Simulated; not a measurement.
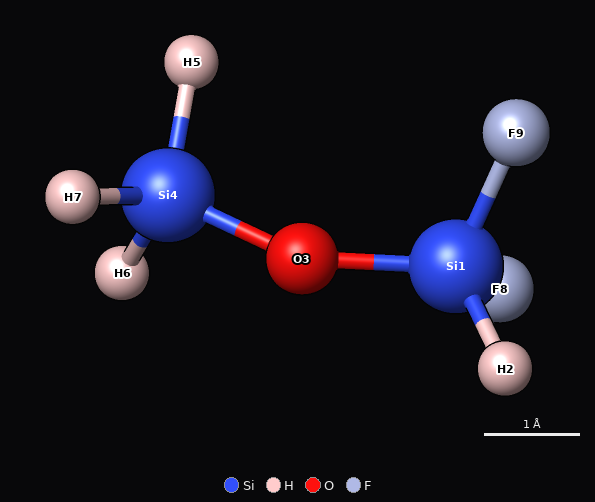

*The input geometry (ball-and-stick view, seen at a tilt; atoms are numbered from 1 in the order of the input).*

Bond lengths as drawn: F–Si 1.61 Å, H–Si 1.47 to 1.49 Å and O–Si 1.62 to 1.67 Å.

**Molecular dynamics, with input and output: Si₂H₄OF₂ (part 1 of 2)**

System: Si₂H₄OF₂.
Method: RKS PBE0-D4/def2-SVP.

It belongs to a series of runs on one base structure; here: dynamics from the start. Figures and captions count atoms from 1; the log counts them from 0 in places.

Input:
```yaml
crystal:
  periodic: [false, false, false]
  atoms:
    - { symbol: Si, position_ang: [-0.071309, -0.027277, 0.130116] }
    - { symbol: H, position_ang: [-0.278417, 0.620554, 1.431505] }
    - { symbol: O, position_ang: [1.401254, -0.69884, 0.032942] }
    - { symbol: Si, position_ang: [2.555544, -1.458057, -0.907408] }
    - { symbol: H, position_ang: [1.891985, -2.289858, -1.952254] }
    - { symbol: H, position_ang: [3.415551, -0.427004, -1.553394] }
    - { symbol: H, position_ang: [3.376438, -2.318736, -0.013104] }
    - { symbol: F, position_ang: [-0.255234, 1.04704, -1.053448] }
    - { symbol: F, position_ang: [-1.198112, -1.150121, -0.104554] }
basis:
  gaussian: { orbitals: def2-SVP }
hamiltonian:
  xc: pbe0
  dispersion: d4
md:
  timestep: 0.25
  n_steps: 166
  ensemble: nvt_langevin
  temperature: 200.0
  initial_velocities: maxwell_boltzmann
  seed: 61305
  friction: 0.005
  temperature_schedule:
    - { n_steps: 41, end_temperature: 200.0 }
    - { n_steps: 125, end_temperature: 600.0 }
```

Run as:
```bash
dft run input.yaml --threads 2 --pin off --max-ram 3072MiB --backend cpu --events-out ev --progress --plain --runs-dir out
```

Log:
```
Engine: dft, x86_64-unknown-linux-gnu
Functional definition: PBE0
  parameter a = 0.25
  parameter kappa = 0.804
  parameter beta = 0.06672455060314922
  exchange = (1 - a)*pbe_x(kappa = kappa, mu = beta*pi^2/3) + a*exact_x
  correlation = pbe_c(beta = beta)
971 factors; integrals over basis functions are off by at most 4.5e-4 eV
mean field evaluation 1: about -23276.6017 eV, gradient 5.6e1 eV
mean field evaluation 2: about -23270.0330 eV, gradient 8.3e1 eV
mean field evaluation 4: about -23281.5751 eV, gradient 3.5e0 eV
mean field evaluation 8: about -23281.5987 eV, gradient 3.3e-2 eV
mean field -23281.59873263 eV, -855.5829725898 hartree, gradient 2.3e-5 eV, S^2 0.000000; 0 other end points of the search recorded, 0 dependent functions left out
the calculation of the forces begins
reference -23281.59875937 eV, -855.5829735723 hartree; 29, 29 occupied and 69, 69 virtual orbitals, 971 factors
md step     0: t =     0.00 fs  T =   177.8 K (target 200.0 K)  F+E_penalty+E_count = -23281.75817286 eV  E_kin = 0.206816 eV  (24 SCF iters)
these checks for a lower state are left out or cut short: starts, cluster_reference, orbital_swaps, neighbouring_geometries, increment
971 factors; integrals over basis functions are off by at most 4.5e-4 eV
mean field evaluation 16: about -23281.5931 eV, gradient 2.6e-1 eV
mean field -23281.59828505 eV, -855.5829561414 hartree, gradient 1.5e-5 eV, S^2 0.000000; 0 other end points of the search recorded, 0 dependent functions left out
the calculation of the forces begins
reference -23281.59831177 eV, -855.5829571234 hartree; 29, 29 occupied and 69, 69 virtual orbitals, 971 factors
md step     1: t =     0.25 fs  T =   183.7 K (target 200.0 K)  F+E_penalty+E_count = -23281.75773755 eV  E_kin = 0.213663 eV  (22 SCF iters)
[... from here on the SCF iterations and repeated set-up lines of each step are left out, up to the last step ...]
md step     2: t =     0.50 fs  T =   177.4 K (target 200.0 K)  F+E_penalty+E_count = -23281.75632765 eV  E_kin = 0.206330 eV  (21 SCF iters)
md step     3: t =     0.75 fs  T =   182.2 K (target 200.0 K)  F+E_penalty+E_count = -23281.75392516 eV  E_kin = 0.211942 eV  (21 SCF iters)
md step     4: t =     1.00 fs  T =   176.5 K (target 200.0 K)  F+E_penalty+E_count = -23281.75048276 eV  E_kin = 0.205285 eV  (22 SCF iters)
md step     5: t =     1.25 fs  T =   171.9 K (target 200.0 K)  F+E_penalty+E_count = -23281.74612675 eV  E_kin = 0.199978 eV  (21 SCF iters)
md step     6: t =     1.50 fs  T =   165.9 K (target 200.0 K)  F+E_penalty+E_count = -23281.74110611 eV  E_kin = 0.192951 eV  (21 SCF iters)
md step     7: t =     1.75 fs  T =   161.1 K (target 200.0 K)  F+E_penalty+E_count = -23281.73568127 eV  E_kin = 0.187429 eV  (22 SCF iters)
md step     8: t =     2.00 fs  T =   153.2 K (target 200.0 K)  F+E_penalty+E_count = -23281.72998714 eV  E_kin = 0.178240 eV  (21 SCF iters)
md step     9: t =     2.25 fs  T =   146.5 K (target 200.0 K)  F+E_penalty+E_count = -23281.72412973 eV  E_kin = 0.170399 eV  (23 SCF iters)
md step    10: t =     2.50 fs  T =   144.3 K (target 200.0 K)  F+E_penalty+E_count = -23281.71831212 eV  E_kin = 0.167850 eV  (23 SCF iters)
md step    11: t =     2.75 fs  T =   139.3 K (target 200.0 K)  F+E_penalty+E_count = -23281.71273551 eV  E_kin = 0.161998 eV  (23 SCF iters)
md step    12: t =     3.00 fs  T =   131.1 K (target 200.0 K)  F+E_penalty+E_count = -23281.70760444 eV  E_kin = 0.152487 eV  (22 SCF iters)
md step    13: t =     3.25 fs  T =   123.1 K (target 200.0 K)  F+E_penalty+E_count = -23281.70313821 eV  E_kin = 0.143190 eV  (22 SCF iters)
md step    14: t =     3.50 fs  T =   121.1 K (target 200.0 K)  F+E_penalty+E_count = -23281.69951917 eV  E_kin = 0.140934 eV  (23 SCF iters)
md step    15: t =     3.75 fs  T =   120.2 K (target 200.0 K)  F+E_penalty+E_count = -23281.69687160 eV  E_kin = 0.139846 eV  (22 SCF iters)
md step    16: t =     4.00 fs  T =   121.2 K (target 200.0 K)  F+E_penalty+E_count = -23281.69506747 eV  E_kin = 0.141008 eV  (22 SCF iters)
md step    17: t =     4.25 fs  T =   117.1 K (target 200.0 K)  F+E_penalty+E_count = -23281.69388212 eV  E_kin = 0.136176 eV  (23 SCF iters)
md step    18: t =     4.50 fs  T =   117.8 K (target 200.0 K)  F+E_penalty+E_count = -23281.69325622 eV  E_kin = 0.137058 eV  (22 SCF iters)
md step    19: t =     4.75 fs  T =   116.7 K (target 200.0 K)  F+E_penalty+E_count = -23281.69311664 eV  E_kin = 0.135755 eV  (23 SCF iters)
md step    20: t =     5.00 fs  T =   115.5 K (target 200.0 K)  F+E_penalty+E_count = -23281.69317175 eV  E_kin = 0.134421 eV  (22 SCF iters)
md step    21: t =     5.25 fs  T =   114.7 K (target 200.0 K)  F+E_penalty+E_count = -23281.69307215 eV  E_kin = 0.133392 eV  (26 SCF iters)
md step    22: t =     5.50 fs  T =   112.1 K (target 200.0 K)  F+E_penalty+E_count = -23281.69276823 eV  E_kin = 0.130359 eV  (21 SCF iters)
md step    23: t =     5.75 fs  T =   117.5 K (target 200.0 K)  F+E_penalty+E_count = -23281.69227845 eV  E_kin = 0.136741 eV  (21 SCF iters)
md step    24: t =     6.00 fs  T =   111.4 K (target 200.0 K)  F+E_penalty+E_count = -23281.69147508 eV  E_kin = 0.129651 eV  (21 SCF iters)
md step    25: t =     6.25 fs  T =   111.3 K (target 200.0 K)  F+E_penalty+E_count = -23281.69017186 eV  E_kin = 0.129525 eV  (22 SCF iters)
md step    26: t =     6.50 fs  T =   108.7 K (target 200.0 K)  F+E_penalty+E_count = -23281.68834297 eV  E_kin = 0.126436 eV  (22 SCF iters)
md step    27: t =     6.75 fs  T =   106.9 K (target 200.0 K)  F+E_penalty+E_count = -23281.68599448 eV  E_kin = 0.124309 eV  (21 SCF iters)
md step    28: t =     7.00 fs  T =   103.2 K (target 200.0 K)  F+E_penalty+E_count = -23281.68318338 eV  E_kin = 0.120006 eV  (22 SCF iters)
md step    29: t =     7.25 fs  T =   100.2 K (target 200.0 K)  F+E_penalty+E_count = -23281.68008236 eV  E_kin = 0.116546 eV  (22 SCF iters)
md step    30: t =     7.50 fs  T =   101.1 K (target 200.0 K)  F+E_penalty+E_count = -23281.67656919 eV  E_kin = 0.117556 eV  (22 SCF iters)
md step    31: t =     7.75 fs  T =    98.2 K (target 200.0 K)  F+E_penalty+E_count = -23281.67274845 eV  E_kin = 0.114214 eV  (23 SCF iters)
md step    32: t =     8.00 fs  T =    98.3 K (target 200.0 K)  F+E_penalty+E_count = -23281.66873952 eV  E_kin = 0.114400 eV  (23 SCF iters)
md step    33: t =     8.25 fs  T =    93.4 K (target 200.0 K)  F+E_penalty+E_count = -23281.66461757 eV  E_kin = 0.108664 eV  (23 SCF iters)
md step    34: t =     8.50 fs  T =    90.0 K (target 200.0 K)  F+E_penalty+E_count = -23281.66052513 eV  E_kin = 0.104711 eV  (23 SCF iters)
md step    35: t =     8.75 fs  T =    88.1 K (target 200.0 K)  F+E_penalty+E_count = -23281.65655195 eV  E_kin = 0.102511 eV  (20 SCF iters)
md step    36: t =     9.00 fs  T =    83.4 K (target 200.0 K)  F+E_penalty+E_count = -23281.65302346 eV  E_kin = 0.097044 eV  (19 SCF iters)
md step    37: t =     9.25 fs  T =    83.1 K (target 200.0 K)  F+E_penalty+E_count = -23281.64985539 eV  E_kin = 0.096633 eV  (19 SCF iters)
md step    38: t =     9.50 fs  T =    74.7 K (target 200.0 K)  F+E_penalty+E_count = -23281.64703688 eV  E_kin = 0.086933 eV  (19 SCF iters)
md step    39: t =     9.75 fs  T =    69.9 K (target 200.0 K)  F+E_penalty+E_count = -23281.64478511 eV  E_kin = 0.081298 eV  (19 SCF iters)
md step    40: t =    10.00 fs  T =    66.8 K (target 200.0 K)  F+E_penalty+E_count = -23281.64320471 eV  E_kin = 0.077683 eV  (19 SCF iters)
md step    41: t =    10.25 fs  T =    65.4 K (target 200.0 K)  F+E_penalty+E_count = -23281.64236012 eV  E_kin = 0.076078 eV  (20 SCF iters)
md step    42: t =    10.50 fs  T =    61.8 K (target 201.6 K)  F+E_penalty+E_count = -23281.64224884 eV  E_kin = 0.071921 eV  (19 SCF iters)
md step    43: t =    10.75 fs  T =    62.9 K (target 204.8 K)  F+E_penalty+E_count = -23281.64296267 eV  E_kin = 0.073200 eV  (19 SCF iters)
md step    44: t =    11.00 fs  T =    65.0 K (target 208.0 K)  F+E_penalty+E_count = -23281.64442554 eV  E_kin = 0.075568 eV  (20 SCF iters)
md step    45: t =    11.25 fs  T =    66.2 K (target 211.2 K)  F+E_penalty+E_count = -23281.64646939 eV  E_kin = 0.077053 eV  (19 SCF iters)
md step    46: t =    11.50 fs  T =    65.8 K (target 214.4 K)  F+E_penalty+E_count = -23281.64891027 eV  E_kin = 0.076543 eV  (20 SCF iters)
md step    47: t =    11.75 fs  T =    69.2 K (target 217.6 K)  F+E_penalty+E_count = -23281.65172568 eV  E_kin = 0.080484 eV  (26 SCF iters)
md step    48: t =    12.00 fs  T =    71.3 K (target 220.8 K)  F+E_penalty+E_count = -23281.65479057 eV  E_kin = 0.082991 eV  (20 SCF iters)
md step    49: t =    12.25 fs  T =    76.0 K (target 224.0 K)  F+E_penalty+E_count = -23281.65800588 eV  E_kin = 0.088382 eV  (23 SCF iters)
md step    50: t =    12.50 fs  T =    80.3 K (target 227.2 K)  F+E_penalty+E_count = -23281.66150848 eV  E_kin = 0.093462 eV  (22 SCF iters)
md step    51: t =    12.75 fs  T =    82.6 K (target 230.4 K)  F+E_penalty+E_count = -23281.66517630 eV  E_kin = 0.096063 eV  (22 SCF iters)
md step    52: t =    13.00 fs  T =    85.7 K (target 233.6 K)  F+E_penalty+E_count = -23281.66881166 eV  E_kin = 0.099658 eV  (22 SCF iters)
md step    53: t =    13.25 fs  T =    89.8 K (target 236.8 K)  F+E_penalty+E_count = -23281.67227418 eV  E_kin = 0.104513 eV  (23 SCF iters)
md step    54: t =    13.50 fs  T =    95.3 K (target 240.0 K)  F+E_penalty+E_count = -23281.67553171 eV  E_kin = 0.110830 eV  (22 SCF iters)
md step    55: t =    13.75 fs  T =    97.3 K (target 243.2 K)  F+E_penalty+E_count = -23281.67852120 eV  E_kin = 0.113147 eV  (22 SCF iters)
md step    56: t =    14.00 fs  T =    96.2 K (target 246.4 K)  F+E_penalty+E_count = -23281.68111025 eV  E_kin = 0.111955 eV  (23 SCF iters)
md step    57: t =    14.25 fs  T =    97.6 K (target 249.6 K)  F+E_penalty+E_count = -23281.68334713 eV  E_kin = 0.113539 eV  (23 SCF iters)
md step    58: t =    14.50 fs  T =    99.0 K (target 252.8 K)  F+E_penalty+E_count = -23281.68516272 eV  E_kin = 0.115188 eV  (23 SCF iters)
md step    59: t =    14.75 fs  T =    97.0 K (target 256.0 K)  F+E_penalty+E_count = -23281.68659058 eV  E_kin = 0.112818 eV  (22 SCF iters)
md step    60: t =    15.00 fs  T =   104.6 K (target 259.2 K)  F+E_penalty+E_count = -23281.68769351 eV  E_kin = 0.121652 eV  (23 SCF iters)
md step    61: t =    15.25 fs  T =   103.8 K (target 262.4 K)  F+E_penalty+E_count = -23281.68837602 eV  E_kin = 0.120741 eV  (23 SCF iters)
md step    62: t =    15.50 fs  T =   107.4 K (target 265.6 K)  F+E_penalty+E_count = -23281.68879086 eV  E_kin = 0.124896 eV  (22 SCF iters)
md step    63: t =    15.75 fs  T =   110.1 K (target 268.8 K)  F+E_penalty+E_count = -23281.68894911 eV  E_kin = 0.128072 eV  (23 SCF iters)
md step    64: t =    16.00 fs  T =   112.4 K (target 272.0 K)  F+E_penalty+E_count = -23281.68875169 eV  E_kin = 0.130719 eV  (22 SCF iters)
md step    65: t =    16.25 fs  T =   114.1 K (target 275.2 K)  F+E_penalty+E_count = -23281.68825275 eV  E_kin = 0.132790 eV  (22 SCF iters)
md step    66: t =    16.50 fs  T =   112.6 K (target 278.4 K)  F+E_penalty+E_count = -23281.68735575 eV  E_kin = 0.130996 eV  (22 SCF iters)
md step    67: t =    16.75 fs  T =   112.9 K (target 281.6 K)  F+E_penalty+E_count = -23281.68615088 eV  E_kin = 0.131326 eV  (23 SCF iters)
md step    68: t =    17.00 fs  T =   116.9 K (target 284.8 K)  F+E_penalty+E_count = -23281.68494084 eV  E_kin = 0.136015 eV  (23 SCF iters)
md step    69: t =    17.25 fs  T =   114.9 K (target 288.0 K)  F+E_penalty+E_count = -23281.68369555 eV  E_kin = 0.133625 eV  (22 SCF iters)
md step    70: t =    17.50 fs  T =   120.2 K (target 291.2 K)  F+E_penalty+E_count = -23281.68242809 eV  E_kin = 0.139824 eV  (23 SCF iters)
md step    71: t =    17.75 fs  T =   122.2 K (target 294.4 K)  F+E_penalty+E_count = -23281.68130782 eV  E_kin = 0.142212 eV  (26 SCF iters)
md step    72: t =    18.00 fs  T =   123.7 K (target 297.6 K)  F+E_penalty+E_count = -23281.68032588 eV  E_kin = 0.143896 eV  (23 SCF iters)
md step    73: t =    18.25 fs  T =   113.8 K (target 300.8 K)  F+E_penalty+E_count = -23281.67938768 eV  E_kin = 0.132404 eV  (23 SCF iters)
md step    74: t =    18.50 fs  T =   115.9 K (target 304.0 K)  F+E_penalty+E_count = -23281.67853437 eV  E_kin = 0.134872 eV  (19 SCF iters)
md step    75: t =    18.75 fs  T =   122.3 K (target 307.2 K)  F+E_penalty+E_count = -23281.67777489 eV  E_kin = 0.142250 eV  (20 SCF iters)
md step    76: t =    19.00 fs  T =   122.5 K (target 310.4 K)  F+E_penalty+E_count = -23281.67705019 eV  E_kin = 0.142558 eV  (23 SCF iters)
md step    77: t =    19.25 fs  T =   119.5 K (target 313.6 K)  F+E_penalty+E_count = -23281.67634402 eV  E_kin = 0.139001 eV  (23 SCF iters)
md step    78: t =    19.50 fs  T =   122.2 K (target 316.8 K)  F+E_penalty+E_count = -23281.67555394 eV  E_kin = 0.142192 eV  (23 SCF iters)
md step    79: t =    19.75 fs  T =   120.5 K (target 320.0 K)  F+E_penalty+E_count = -23281.67471656 eV  E_kin = 0.140125 eV  (23 SCF iters)
md step    80: t =    20.00 fs  T =   125.2 K (target 323.2 K)  F+E_penalty+E_count = -23281.67373046 eV  E_kin = 0.145701 eV  (22 SCF iters)
md step    81: t =    20.25 fs  T =   124.6 K (target 326.4 K)  F+E_penalty+E_count = -23281.67247029 eV  E_kin = 0.144951 eV  (21 SCF iters)
md step    82: t =    20.50 fs  T =   125.9 K (target 329.6 K)  F+E_penalty+E_count = -23281.67087689 eV  E_kin = 0.146493 eV  (22 SCF iters)
md step    83: t =    20.75 fs  T =   118.4 K (target 332.8 K)  F+E_penalty+E_count = -23281.66886462 eV  E_kin = 0.137769 eV  (21 SCF iters)
md step    84: t =    21.00 fs  T =   113.5 K (target 336.0 K)  F+E_penalty+E_count = -23281.66659904 eV  E_kin = 0.132087 eV  (21 SCF iters)
md step    85: t =    21.25 fs  T =   113.0 K (target 339.2 K)  F+E_penalty+E_count = -23281.66423486 eV  E_kin = 0.131484 eV  (20 SCF iters)
md step    86: t =    21.50 fs  T =   108.9 K (target 342.4 K)  F+E_penalty+E_count = -23281.66185668 eV  E_kin = 0.126717 eV  (20 SCF iters)
md step    87: t =    21.75 fs  T =   108.9 K (target 345.6 K)  F+E_penalty+E_count = -23281.65927556 eV  E_kin = 0.126700 eV  (20 SCF iters)
md step    88: t =    22.00 fs  T =   102.4 K (target 348.8 K)  F+E_penalty+E_count = -23281.65649497 eV  E_kin = 0.119135 eV  (20 SCF iters)
md step    89: t =    22.25 fs  T =    98.7 K (target 352.0 K)  F+E_penalty+E_count = -23281.65372114 eV  E_kin = 0.114801 eV  (20 SCF iters)
md step    90: t =    22.50 fs  T =   100.0 K (target 355.2 K)  F+E_penalty+E_count = -23281.65098990 eV  E_kin = 0.116321 eV  (20 SCF iters)
md step    91: t =    22.75 fs  T =    99.8 K (target 358.4 K)  F+E_penalty+E_count = -23281.64832186 eV  E_kin = 0.116149 eV  (20 SCF iters)
md step    92: t =    23.00 fs  T =    96.7 K (target 361.6 K)  F+E_penalty+E_count = -23281.64562221 eV  E_kin = 0.112500 eV  (20 SCF iters)
md step    93: t =    23.25 fs  T =    98.3 K (target 364.8 K)  F+E_penalty+E_count = -23281.64281005 eV  E_kin = 0.114316 eV  (20 SCF iters)
md step    94: t =    23.50 fs  T =    92.5 K (target 368.0 K)  F+E_penalty+E_count = -23281.63988035 eV  E_kin = 0.107650 eV  (19 SCF iters)
md step    95: t =    23.75 fs  T =    96.2 K (target 371.2 K)  F+E_penalty+E_count = -23281.63693464 eV  E_kin = 0.111965 eV  (19 SCF iters)
md step    96: t =    24.00 fs  T =    93.5 K (target 374.4 K)  F+E_penalty+E_count = -23281.63403743 eV  E_kin = 0.108828 eV  (25 SCF iters)
md step    97: t =    24.25 fs  T =    93.0 K (target 377.6 K)  F+E_penalty+E_count = -23281.63112017 eV  E_kin = 0.108202 eV  (20 SCF iters)
md step    98: t =    24.50 fs  T =    93.5 K (target 380.8 K)  F+E_penalty+E_count = -23281.62806687 eV  E_kin = 0.108716 eV  (20 SCF iters)
md step    99: t =    24.75 fs  T =    91.4 K (target 384.0 K)  F+E_penalty+E_count = -23281.62506262 eV  E_kin = 0.106345 eV  (20 SCF iters)
md step   100: t =    25.00 fs  T =    92.4 K (target 387.2 K)  F+E_penalty+E_count = -23281.62232298 eV  E_kin = 0.107487 eV  (20 SCF iters)
md step   101: t =    25.25 fs  T =    91.3 K (target 390.4 K)  F+E_penalty+E_count = -23281.61987706 eV  E_kin = 0.106265 eV  (20 SCF iters)
md step   102: t =    25.50 fs  T =    95.7 K (target 393.6 K)  F+E_penalty+E_count = -23281.61772466 eV  E_kin = 0.111284 eV  (20 SCF iters)
md step   103: t =    25.75 fs  T =   101.6 K (target 396.8 K)  F+E_penalty+E_count = -23281.61572745 eV  E_kin = 0.118218 eV  (19 SCF iters)
md step   104: t =    26.00 fs  T =    98.0 K (target 400.0 K)  F+E_penalty+E_count = -23281.61382965 eV  E_kin = 0.114039 eV  (20 SCF iters)
md step   105: t =    26.25 fs  T =    92.8 K (target 403.2 K)  F+E_penalty+E_count = -23281.61217548 eV  E_kin = 0.107972 eV  (20 SCF iters)
md step   106: t =    26.50 fs  T =    87.7 K (target 406.4 K)  F+E_penalty+E_count = -23281.61099904 eV  E_kin = 0.102061 eV  (19 SCF iters)
md step   107: t =    26.75 fs  T =    84.9 K (target 409.6 K)  F+E_penalty+E_count = -23281.61027033 eV  E_kin = 0.098715 eV  (20 SCF iters)
md step   108: t =    27.00 fs  T =    81.0 K (target 412.8 K)  F+E_penalty+E_count = -23281.60966279 eV  E_kin = 0.094258 eV  (19 SCF iters)
md step   109: t =    27.25 fs  T =    78.8 K (target 416.0 K)  F+E_penalty+E_count = -23281.60892689 eV  E_kin = 0.091662 eV  (20 SCF iters)
md step   110: t =    27.50 fs  T =    80.5 K (target 419.2 K)  F+E_penalty+E_count = -23281.60818365 eV  E_kin = 0.093691 eV  (20 SCF iters)
md step   111: t =    27.75 fs  T =    81.5 K (target 422.4 K)  F+E_penalty+E_count = -23281.60756522 eV  E_kin = 0.094870 eV  (20 SCF iters)
md step   112: t =    28.00 fs  T =    77.8 K (target 425.6 K)  F+E_penalty+E_count = -23281.60713503 eV  E_kin = 0.090508 eV  (19 SCF iters)
md step   113: t =    28.25 fs  T =    79.8 K (target 428.8 K)  F+E_penalty+E_count = -23281.60671624 eV  E_kin = 0.092827 eV  (20 SCF iters)
md step   114: t =    28.50 fs  T =    79.5 K (target 432.0 K)  F+E_penalty+E_count = -23281.60603521 eV  E_kin = 0.092535 eV  (20 SCF iters)
md step   115: t =    28.75 fs  T =    78.4 K (target 435.2 K)  F+E_penalty+E_count = -23281.60523374 eV  E_kin = 0.091225 eV  (20 SCF iters)
md step   116: t =    29.00 fs  T =    85.0 K (target 438.4 K)  F+E_penalty+E_count = -23281.60430800 eV  E_kin = 0.098935 eV  (20 SCF iters)
md step   117: t =    29.25 fs  T =    83.4 K (target 441.6 K)  F+E_penalty+E_count = -23281.60323716 eV  E_kin = 0.097076 eV  (19 SCF iters)
md step   118: t =    29.50 fs  T =    78.6 K (target 444.8 K)  F+E_penalty+E_count = -23281.60221760 eV  E_kin = 0.091490 eV  (20 SCF iters)
md step   119: t =    29.75 fs  T =    77.2 K (target 448.0 K)  F+E_penalty+E_count = -23281.60127185 eV  E_kin = 0.089766 eV  (20 SCF iters)
md step   120: t =    30.00 fs  T =    74.2 K (target 451.2 K)  F+E_penalty+E_count = -23281.60020620 eV  E_kin = 0.086323 eV  (20 SCF iters)
md step   121: t =    30.25 fs  T =    73.8 K (target 454.4 K)  F+E_penalty+E_count = -23281.59897628 eV  E_kin = 0.085814 eV  (20 SCF iters)
md step   122: t =    30.50 fs  T =    72.7 K (target 457.6 K)  F+E_penalty+E_count = -23281.59772135 eV  E_kin = 0.084595 eV  (26 SCF iters)
md step   123: t =    30.75 fs  T =    71.6 K (target 460.8 K)  F+E_penalty+E_count = -23281.59655076 eV  E_kin = 0.083271 eV  (20 SCF iters)
md step   124: t =    31.00 fs  T =    68.9 K (target 464.0 K)  F+E_penalty+E_count = -23281.59537205 eV  E_kin = 0.080142 eV  (20 SCF iters)
```

The PBE0-D4/def2-SVP dynamics run behind this (9 atoms in its input) took 3.3 min (wall time) on 2 threads of Intel Xeon 6975P-C (Granite Rapids), with a peak memory of 0.21 GiB. The host was shared, so the time is rough. The program was a development build.
